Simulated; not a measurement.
## C₃H₈Sn: one change and its effect

System: C₃H₈Sn, SMILES C=C[CH2][SnH3].
Method of run 1: RKS wB97M-V/def2-SVP.

The geometry comes from this level: PBE0-D4/def2-TZVP. Text and figures count atoms from 1; the logs count them from 0 in places.

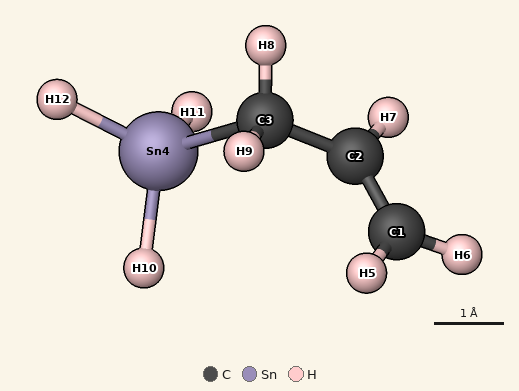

**Figure 1.** The input geometry (ball-and-stick view, seen at a tilt; atoms are numbered from 1 in the order of the input). Sticks mark near contacts.

## Input file, run 1
```yaml
crystal:
  periodic: [false, false, false]
  atoms:
    - {symbol: C, position_ang: [-0.307454, 2.071276, -0.123933]}
    - {symbol: C, position_ang: [-0.369888, 0.952460, 0.590785]}
    - {symbol: C, position_ang: [0.654794, -0.116336, 0.612008]}
    - {symbol: Sn, position_ang: [0.003122, -1.810965, -0.566719]}
    - {symbol: H, position_ang: [0.550121, 2.297939, -0.750202]}
    - {symbol: H, position_ang: [-1.111564, 2.796851, -0.106551]}
    - {symbol: H, position_ang: [-1.256051, 0.774970, 1.198420]}
    - {symbol: H, position_ang: [0.834075, -0.489458, 1.622904]}
    - {symbol: H, position_ang: [1.605019, 0.221950, 0.194068]}
    - {symbol: H, position_ang: [-0.082772, -1.335745, -2.203985]}
    - {symbol: H, position_ang: [-1.543335, -2.305566, -0.033905]}
    - {symbol: H, position_ang: [1.100934, -3.112476, -0.398989]}
basis:
  gaussian: {orbitals: def2-SVP}
hamiltonian: {xc: {name: wB97M-V}}
output: {orbitals: {seedname: orbitals}}
```

Hardware: 4 CPU threads, shared host.

## Output (run 1)
```
Functional definition: wB97M-V
  parameter omega = 0.3/bohr
  parameter cx = 0.15
  parameter cx01 = 1.007
  parameter cx10 = 0.259
  parameter css00 = 0.443
  parameter css04 = -1.437
  parameter css10 = -4.535
  parameter css20 = -3.390
  parameter css43 = 4.278
  parameter cos00 = 1.000
  parameter cos10 = 1.358
  parameter cos20 = 2.924
  parameter cos21 = -8.812
  parameter cos60 = -1.390
  parameter cos61 = 9.142
  parameter b = 6.0
  parameter c = 0.01
  gx(w, u) = 1 - cx + cx01*u + cx10*w
  gss(w, u) = css00 + css04*u^4 + css10*w + css20*w^2 + css43*w^4*u^3
  gos(w, u) = cos00 + cos10*w + (cos20 + cos21*u)*w^2 + (cos60 + cos61*u)*w^6
  exchange = spin_sum(e_x_unif_sr(omega)*gx(b97_w, b97_u_x)) + cx*exact_x_sr(omega) + exact_x_lr(omega)
  correlation = spin_sum(e_c_pw_mod_same_spin*gss(b97_w, b97_u_same))
      + integral(e_c_pw_mod_opposite_spin*gos(b97_w_opposite, b97_u_opposite)) + vv10(b, c)
1278 factors; their error is unknown
332 factors; integrals over basis functions are off by at most 9.2e-6 eV
mean field evaluation 1: about -9061.9806 eV, gradient 3.5e1 eV
mean field evaluation 2: about -9063.6144 eV, gradient 2.7e1 eV
mean field evaluation 4: about -9065.4273 eV, gradient 1.4e0 eV
mean field evaluation 8: about -9065.4564 eV, gradient 2.5e-1 eV
mean field evaluation 16: about -9065.4565 eV, gradient 2.9e-5 eV
mean field -9065.45650536 eV, -333.1493817848 hartree, gradient 2.9e-5 eV, S^2 0.000000; 0 other end points of the search recorded, 0 dependent functions left out
reference -9065.45655659 eV, -333.1493836676 hartree; 24, 24 occupied and 84, 84 virtual orbitals, 1278 factors
Total energy: -9065.45655659 eV, -333.1493836676 hartree
```

For run 2 the input was changed thus:
```diff
-  gaussian: {orbitals: def2-SVP}
+  gaussian: {orbitals: "def2-QZVPP.json"}
```

Predict how the results change.

The total energy of run 2 is 99.2 kcal/mol lower, which measures the change of settings and not a stability. The HOMO goes from −8.94 to −9.00 eV. The LUMO goes from 2.07 to 1.15 eV. The basis functions go from 108 to 493.

## Output (run 2)
```
Functional definition: wB97M-V
  parameter omega = 0.3/bohr
  parameter cx = 0.15
  parameter cx01 = 1.007
  parameter cx10 = 0.259
  parameter css00 = 0.443
  parameter css04 = -1.437
  parameter css10 = -4.535
  parameter css20 = -3.390
  parameter css43 = 4.278
  parameter cos00 = 1.000
  parameter cos10 = 1.358
  parameter cos20 = 2.924
  parameter cos21 = -8.812
  parameter cos60 = -1.390
  parameter cos61 = 9.142
  parameter b = 6.0
  parameter c = 0.01
  gx(w, u) = 1 - cx + cx01*u + cx10*w
  gss(w, u) = css00 + css04*u^4 + css10*w + css20*w^2 + css43*w^4*u^3
  gos(w, u) = cos00 + cos10*w + (cos20 + cos21*u)*w^2 + (cos60 + cos61*u)*w^6
  exchange = spin_sum(e_x_unif_sr(omega)*gx(b97_w, b97_u_x)) + cx*exact_x_sr(omega) + exact_x_lr(omega)
  correlation = spin_sum(e_c_pw_mod_same_spin*gss(b97_w, b97_u_same))
      + integral(e_c_pw_mod_opposite_spin*gos(b97_w_opposite, b97_u_opposite)) + vv10(b, c)
1469 factors; their error is unknown
409 factors; integrals over basis functions are off by at most 1.1e-5 eV
mean field evaluation 1: about -9063.9687 eV, gradient 4.9e1 eV
mean field evaluation 2: about -9065.9328 eV, gradient 4.0e1 eV
mean field evaluation 4: about -9069.7066 eV, gradient 2.3e0 eV
mean field evaluation 8: about -9069.7240 eV, gradient 4.7e-2 eV
mean field evaluation 16: about -9069.7589 eV, gradient 5.4e-5 eV
mean field -9069.75885455 eV, -333.3074902015 hartree, gradient 1.9e-5 eV, S^2 0.000000; 0 other end points of the search recorded, 0 dependent functions left out
reference -9069.75893131 eV, -333.3074930223 hartree; 24, 24 occupied and 469, 469 virtual orbitals, 1469 factors
Total energy: -9069.75893131 eV, -333.3074930223 hartree
```

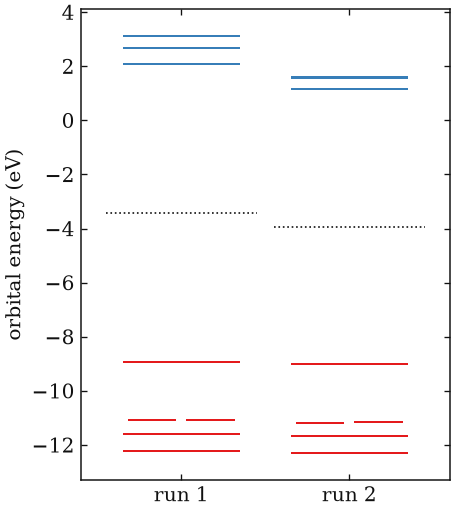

**Figure 2.** The five highest filled and three lowest empty orbital energies of the two runs; the dotted lines part filled from empty levels. The HOMO–LUMO gap is 11.01 eV in run 1 and 10.15 eV in run 2.

## The two runs side by side

| quantity | run 1 | run 2 |
| --- | --- | --- |
| outcome | converged | converged |
| total energy (hartree) | −333.149384 | −333.307493 |
| HOMO (eV) | −8.94 | −9.00 |
| LUMO (eV) | 2.07 | 1.15 |
| basis functions | 108 | 493 |
| wall time (shared host) | 2.2 s | 11 s |
